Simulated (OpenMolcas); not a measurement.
# A workflow on [NH3]+ (SMILES [NH3+])

Aim: a single-point energy (UHF/pcseg-0), then a single-point energy (CASSCF(3,3)/pcseg-0), then the energy (CASPT2(3,3)/pcseg-0), then a single-point energy (SC-NEVPT2(3,3)/pcseg-0), then a single-point energy (MRCI(3,3)/pcseg-0) of [NH3]+. 

The calculation is run with OpenMolcas 26.06.

## (1) The system as given

[NH3]+ has 4 atoms, charge +1, and is taken as a doublet. As SMILES, `[NH3+]`. The N1–H2 distance was set to 2.569 Å, away from the relaxed value. At this shape a bond of the SMILES string is far longer than usual.

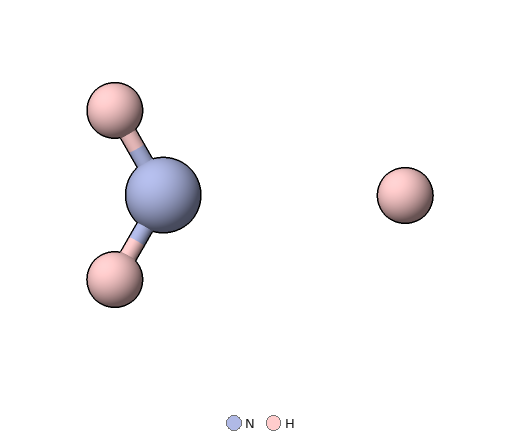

Viewed from a chosen angle; nitrogen light blue, hydrogen pink.

## (2) A single-point energy at UHF/pcseg-0 (run 1)

Contents of step1.input:

```
&GATEWAY
 BASLIB = $CurrDir
 COORD
 4
 angstrom
 N       -0.765677       0.356064      -1.289737
 H        0.510700      -0.238750       0.859300
 H       -1.761277       0.117364      -1.379217
 H       -0.281197       0.835964      -2.058567
 BASIS = pcseg-0
 GROUP = NoSym

&SEWARD

&SCF
 UHF
 CHARGE = 1
 SPIN = 2
 SCRAMBLE = 0.25
 PRORBITALS = 1 1
```

The basis set pcseg-0 is read from a file made from the Basis Set Exchange's data (not shown).

On the command line:

```bash
$ export MOLCAS_MEM=1860
$ pymolcas step1.input > step1.log
```

Standard output (excerpt; [...] marks lines left out):

```text
--- Start Module: gateway ---
[...]
--- Stop Module: gateway /rc=_RC_ALL_IS_WELL_ ---
--- Start Module: seward ---
[...]
      Basis functions           15
--- Stop Module: seward /rc=_RC_ALL_IS_WELL_ ---
--- Start Module: scf ---
[...]
       Convergence after  20 Iterations
[...]
::    Total SCF energy                                -55.5412348048
[...]
      Total spin, S                                     0.8901169475
[...]
      Total electronic charge=    9.000000
      Total            charge=    1.000000
[...]
      Dipole Moment (debye):
      Origin of the operator (angstrom)=   -0.7204    0.3351   -1.2133
                   X= -7.5318E-01               Y=  3.5524E-01               Z= -1.2649E+00           Total=  1.5144E+00
      Center of Charge (angstrom)
[...]
--- Stop Module: scf /rc=_RC_ALL_IS_WELL_ ---
[...]
```

Run time: 1.6 s. Hardware: 1 thread of Arm Neoverse V2, shared host; peak memory 0.37 GiB.

## (3) A single-point energy at CASSCF(3,3)/pcseg-0 (run 2)

Contents of step2.inp:

```
>>> EXPORT MOLCAS_PRINT=2

&GATEWAY
 BasLib=$CurrDir
 Coord
 4
 angstrom
 N       -0.765677       0.356064      -1.289737
 H        0.510700      -0.238750       0.859300
 H       -1.761277       0.117364      -1.379217
 H       -0.281197       0.835964      -2.058567
 Basis=pcseg-0
 Group=NoSym

&SEWARD

&RASSCF
 FileOrb=$CurrDir/step1.UnaOrb
 Spin=2
 Nactel=3 0 0
 Inactive=3
 Ras2=3
 OrbListing=Nothing
```

The basis set pcseg-0 is read from a file made from the Basis Set Exchange's data (not shown).

On the command line:

```bash
$ export MOLCAS_MEM=1860
$ pymolcas step2.inp > step2.log
```

Standard output (excerpt; [...] marks lines left out):

```text
--- Start Module: gateway ---
[...]
--- Stop Module: gateway /rc=_RC_ALL_IS_WELL_ ---
--- Start Module: seward ---
[...]
      Basis functions           15
--- Stop Module: seward /rc=_RC_ALL_IS_WELL_ ---
--- Start Module: rasscf ---
[...]
      Number of active orbitals                  3
[...]
      Spin quantum number                      0.5
[...]
      Active orbitals                            3
[...]
      Number of CSFs                             8
[...]
      Number of root(s) required                 1
[...]
      Convergence after  8 iterations
[...]
      printout of CI-coefficients larger than  0.05 for root  1
      energy=     -55.542812
      conf/sym  111     Coeff  Weight
             1  2u0  -0.80367 0.64588
             4  udu   0.34545 0.11933
             6  uud   0.19944 0.03978
             8  0u2  -0.44159 0.19501
      Natural orbitals and occupation numbers for root  1
      sym 1:   1.450880   1.000000   0.549120
      ************************************************************************************************************************
      *                                                    Final results                                                     *
[...]
::    RASSCF root number  1 Total energy:    -55.54281232
[...]
      Total electronic charge=    9.000000
      Total            charge=    1.000000
[...]
      Dipole Moment (debye):
      Origin of the operator (angstrom)=   -0.7204    0.3351   -1.2133
                   X= -5.1075E-01               Y=  2.4231E-01               Z= -8.5670E-01           Total=  1.0264E+00
      Center of Charge (angstrom)
[...]
--- Stop Module: rasscf /rc=_RC_ALL_IS_WELL_ ---
[...]
```

Wall time 1.4 s (1 thread of Arm Neoverse V2, shared host); peak memory 0.37 GiB.

## (4) A single-point energy at CASPT2(3,3)/pcseg-0 (run 3)

Contents of step3.inp:

```
&GATEWAY
BasLib=$CurrDir
Coord
4
angstrom
N       -0.765677       0.356064      -1.289737
H        0.510700      -0.238750       0.859300
H       -1.761277       0.117364      -1.379217
H       -0.281197       0.835964      -2.058567
Basis=pcseg-0
Group=NoSym
&SEWARD
&RASSCF
FileOrb=$CurrDir/step2.RasOrb
Spin=2
Nactel=3 0 0
Inactive=3
Ras2=3
OrbListing=Nothing
&CASPT2
Imaginary=0.1
Frozen=1
```

The basis set pcseg-0 is read from a file made from the Basis Set Exchange's data (not shown).

On the command line:

```bash
$ export MOLCAS_MEM=1860
$ pymolcas step3.inp > step3.log
```

Standard output (excerpt; [...] marks lines left out):

```text
--- Start Module: gateway ---
[...]
--- Stop Module: gateway /rc=_RC_ALL_IS_WELL_ ---
[...]
      Basis functions           15
[...]
--- Start Module: rasscf ---
[...]
      Number of active orbitals                  3
[...]
      Spin quantum number                      0.5
[...]
      Active orbitals                            3
[...]
      Number of CSFs                             8
[...]
      Number of root(s) required                 1
[...]
      Convergence after  4 iterations
[...]
      printout of CI-coefficients larger than  0.05 for root  1
      energy=     -55.542812
      conf/sym  111     Coeff  Weight
             1  2u0  -0.80367 0.64589
             4  udu   0.34544 0.11933
             6  uud   0.19944 0.03978
             8  0u2  -0.44159 0.19501
      Natural orbitals and occupation numbers for root  1
      sym 1:   1.450881   1.000000   0.549119
      ************************************************************************************************************************
      *                                                    Final results                                                     *
[...]
::    RASSCF root number  1 Total energy:    -55.54281232
[...]
      Total electronic charge=    9.000000
      Total            charge=    1.000000
[...]
      Dipole Moment (debye):
      Origin of the operator (angstrom)=   -0.7204    0.3351   -1.2133
                   X= -5.1074E-01               Y=  2.4231E-01               Z= -8.5669E-01           Total=  1.0264E+00
      Center of Charge (angstrom)
[...]
--- Stop Module: rasscf /rc=_RC_ALL_IS_WELL_ ---
--- Start Module: caspt2 ---
[...]
 ###    WARNING: User changed nr of frozen orbitals.                         ###
 ###############################################################################
[...]
      E2 (Variational):          -0.0706619742
      Total energy:             -55.6134742974
[...]
      Reference weight:           0.97723
[...]
::    CASPT2 Root  1     Total energy:    -55.61347430
[...]
--- Stop Module: caspt2 /rc=_RC_ALL_IS_WELL_ ---
[...]
```

It took 1.4 s on 1 thread of Arm Neoverse V2, shared host; peak memory 0.37 GiB.

## (5) The energy at SC-NEVPT2(3,3)/pcseg-0 (run 4)

Contents of step4.input:

```
>>> EXPORT MOLCAS_PRINT=2

&GATEWAY
  BasLib
  $CurrDir
  Coord
  4
  angstrom
  N       -0.765677       0.356064      -1.289737
  H        0.510700      -0.238750       0.859300
  H       -1.761277       0.117364      -1.379217
  H       -0.281197       0.835964      -2.058567
  Basis
  pcseg-0
  Group
  NoSym

&SEWARD

&RASSCF
  FileOrb
  $CurrDir/step2.RasOrb
  Spin
  2
  Nactel
  3 0 0
  Inactive
  3
  Ras2
  3
  OrbListing
  Nothing

&CASPT2
  SC-NEVPT2
  Frozen
  1
```

The basis set pcseg-0 is read from a file made from the Basis Set Exchange's data (not shown).

On the command line:

```bash
$ export MOLCAS_MEM=1860
$ pymolcas step4.input > step4.log
```

Standard output (excerpt; [...] marks lines left out):

```text
--- Start Module: gateway ---
[...]
--- Stop Module: gateway /rc=_RC_ALL_IS_WELL_ ---
[...]
      Basis functions           15
[...]
--- Start Module: rasscf ---
[...]
      Number of active orbitals                  3
[...]
      Spin quantum number                      0.5
[...]
      Active orbitals                            3
[...]
      Number of CSFs                             8
[...]
      Number of root(s) required                 1
[...]
      Convergence after  4 iterations
[...]
      printout of CI-coefficients larger than  0.05 for root  1
      energy=     -55.542812
      conf/sym  111     Coeff  Weight
             1  2u0  -0.80367 0.64589
             4  udu   0.34544 0.11933
             6  uud   0.19944 0.03978
             8  0u2  -0.44159 0.19501
      Natural orbitals and occupation numbers for root  1
      sym 1:   1.450881   1.000000   0.549119
      ************************************************************************************************************************
      *                                                    Final results                                                     *
[...]
::    RASSCF root number  1 Total energy:    -55.54281232
[...]
      Total electronic charge=    9.000000
      Total            charge=    1.000000
[...]
      Dipole Moment (debye):
      Origin of the operator (angstrom)=   -0.7204    0.3351   -1.2133
                   X= -5.1074E-01               Y=  2.4231E-01               Z= -8.5669E-01           Total=  1.0264E+00
      Center of Charge (angstrom)
[...]
--- Stop Module: rasscf /rc=_RC_ALL_IS_WELL_ ---
--- Start Module: caspt2 ---
[...]
 ###    WARNING: User changed nr of frozen orbitals.                         ###
 ###############################################################################
[...]
      E2 (Variational):          -0.0683547569
[...]
      E2 (Variational):          -0.0681935925
      Total energy:             -55.6110059157
[...]
      Reference weight:           0.97862
[...]
::    SC-NEVPT2 Root  1     Total energy:    -55.61100592
[...]
--- Stop Module: caspt2 /rc=_RC_ALL_IS_WELL_ ---
[...]
```

Wall time 1.4 s (1 thread of Arm Neoverse V2, shared host); peak memory 0.37 GiB.

## (6) The energy at MRCI(3,3)/pcseg-0 (run 5)

Contents of step5.inp:

```
&GATEWAY
BasLib
$CurrDir
Coord
4
angstrom
N       -0.765677       0.356064      -1.289737
H        0.510700      -0.238750       0.859300
H       -1.761277       0.117364      -1.379217
H       -0.281197       0.835964      -2.058567
Basis
pcseg-0
Group
NoSym
&SEWARD
&RASSCF
FileOrb
$CurrDir/step2.RasOrb
Spin
2
Nactel
3 0 0
Inactive
3
Ras2
3
OrbListing
Nothing
&MOTRA
LumOrb
Frozen
1
&GUGA
Electrons
7
Spin
2
Inactive
2
Active
3
CIAll
1
&MRCI
SDCI
```

The basis set pcseg-0 is read from a file made from the Basis Set Exchange's data (not shown).

On the command line:

```bash
$ export MOLCAS_MEM=1860
$ pymolcas step5.inp > step5.log
```

Standard output (excerpt; [...] marks lines left out):

```text
--- Start Module: gateway ---
[...]
--- Stop Module: gateway /rc=_RC_ALL_IS_WELL_ ---
[...]
      Basis functions           15
[...]
      Number of active orbitals                  3
[...]
      Spin quantum number                      0.5
[...]
      Active orbitals                            3
[...]
      Number of CSFs                             8
[...]
      Number of root(s) required                 1
[...]
      Convergence after  4 iterations
[...]
      printout of CI-coefficients larger than  0.05 for root  1
      energy=     -55.542812
      conf/sym  111     Coeff  Weight
             1  2u0  -0.80367 0.64589
             4  udu   0.34544 0.11933
             6  uud   0.19944 0.03978
             8  0u2  -0.44159 0.19501
      Natural orbitals and occupation numbers for root  1
      sym 1:   1.450881   1.000000   0.549119
      ************************************************************************************************************************
      *                                                    Final results                                                     *
[...]
::    RASSCF root number  1 Total energy:    -55.54281232
[...]
      Dipole Moment (debye):
      Origin of the operator (angstrom)=   -0.7204    0.3351   -1.2133
                   X= -5.1074E-01               Y=  2.4231E-01               Z= -8.5669E-01           Total=  1.0264E+00
      Center of Charge (angstrom)
[...]
      *** WARNING: Default frozen orbitals is overwritten by user input.
      *** Default values:   1
[...]
--- Start Module: guga ---
[...]
--- Stop Module: guga /rc=_RC_ALL_IS_WELL_ ---
--- Start Module: mrci ---
[...]
       (But an ACPF correction will be computed)
       USE THE DEFAULT ACPF G-VALUE GFAC=  0.28571428571428570
[...]
                      CI ENERGY:   -55.62533101
[...]
                ACPF CORRECTION:    -0.00208417
[...]
      Total electronic charge=    9.000000
      Total            charge=    1.000000
[...]
     ACPF CORRECTION:     -0.00208417
[...]
  CI State   1     Total energy:    -55.62533101     QDav:     -0.00294762     QACPF:     -0.00208417
[...]
--- Stop Module: mrci /rc=_RC_ALL_IS_WELL_ ---
[...]
```

It took 1.5 s on 1 thread of Arm Neoverse V2, shared host; peak memory 0.37 GiB.

## (7) Summary of results

| quantity | value |
| --- | --- |
| run 1, UHF/pcseg-0: total energy | -55.54123 Eh |
| run 1, UHF/pcseg-0: HOMO energy (highest over α and β) | -18.53 eV |
| run 1, UHF/pcseg-0: LUMO energy (lowest over α and β) | -7.87 eV |
| run 1, UHF/pcseg-0: ⟨S²⟩ | 1.682 |
| run 2, CASSCF(3,3)/pcseg-0: total energy | -55.54281 Eh |
| run 3, CASPT2(3,3)/pcseg-0: total energy | -55.61347 Eh |
| run 4, SC-NEVPT2(3,3)/pcseg-0: total energy | -55.61101 Eh |
| run 5, MRCI(3,3)/pcseg-0: total energy | -55.62533 Eh |

In words: ⟨S²⟩ (run 1, UHF/pcseg-0) is 1.68 where a pure doublet has 0.75: the reference is spin-contaminated. Mulliken charges (run 2, CASSCF(3,3)/pcseg-0) run from -0.07 on N1 to +0.49 on H3; they depend strongly on the basis. Mulliken charges (run 3, CASPT2(3,3)/pcseg-0) of the CASSCF density run from -0.07 on N1 to +0.49 on H3.
